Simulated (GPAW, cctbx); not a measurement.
# Convergence of structure factors with the cutoff: CdO

CdO in the cubic space group Fm3̄m, with a = 4.761 Å. Three structure factors of the conventional cell, by PBE in GPAW, with cutoffs from 300 eV to 750 eV on a 7 × 7 × 7 mesh. The cell and the atoms were relaxed with PBE first.

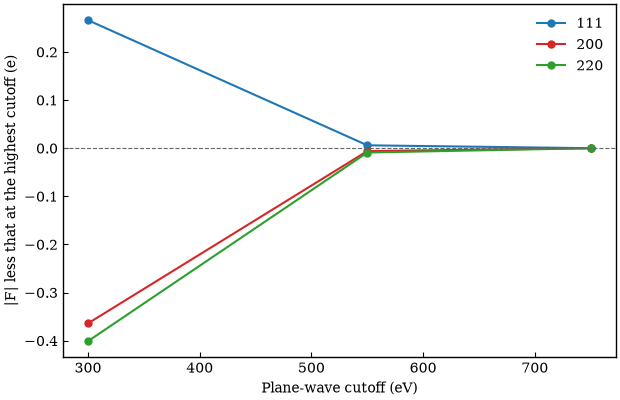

At 300 eV the worst of the three is off by 0.401 e from the last run. From 550 eV on, all three stay within 0.01 e of it. Bonding changes these structure factors by 1.34, 1.06 and 0.48 e, against which the error of the coarsest run isn't small.

Unless a measurement is named, the values are calculated.

Measured cost of the runs behind these results (CdO), on shared hosts:

| program | run | level | atoms | k-mesh | cutoff | hardware | runs | wall time |
| --- | --- | --- | --- | --- | --- | --- | --- | --- |
| GPAW | SCF and density | PBE | 2 | 7×7×7 | 550 eV | 4 MPI ranks of Intel Xeon Platinum 8375C at 2.90GHz (Ice Lake) | 1 | 5.6 s |
| cctbx | structure factors | – | – | – | – | 1 thread of Intel Xeon Platinum 8375C at 2.90GHz (Ice Lake) | 3 | 0.22 to 0.25 s each |
| GPAW | SCF and density | PBE | 2 | 7×7×7 | 300 eV | 4 MPI ranks of Intel Xeon Platinum 8375C at 2.90GHz (Ice Lake) | 1 | 4.1 s |
| GPAW | SCF and density | PBE | 2 | 7×7×7 | 750 eV | 4 MPI ranks of Intel Xeon Platinum 8375C at 2.90GHz (Ice Lake) | 1 | 7 s |

Each time is that of one step. Some steps read the files of earlier runs, which need not all be listed here.
